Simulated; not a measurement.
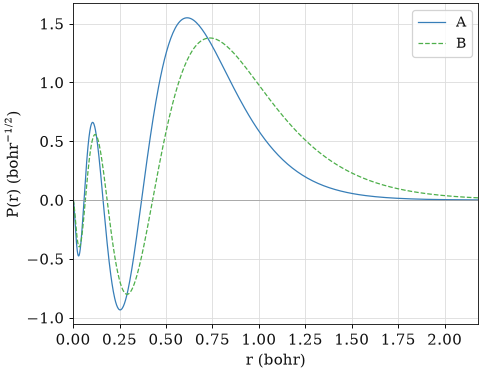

Two nuclei with the same 82 electrons, [Xe] 4f14 5d10 6s2 6p2 (high spin), were computed: No²⁰⁺; U¹⁰⁺. Computed with the in-house radial solver: non-relativistic Kohn-Sham, PBEsol, spin-polarised, spherical densities, point nucleus.

The plot shows P(r) = r R(r) of the 5p up orbital in both runs.

Q: Assign A and B.

Answer: A is No²⁰⁺ (⟨r⟩ = 0.633 bohr, eigenvalue −716.8 eV); B is U¹⁰⁺ (⟨r⟩ = 0.779 bohr, eigenvalue −332.5 eV). The larger nuclear charge pulls the orbital in.

Timing: two timed runs behind this took 0.17 s of wall time each, on one thread (processor not recorded).
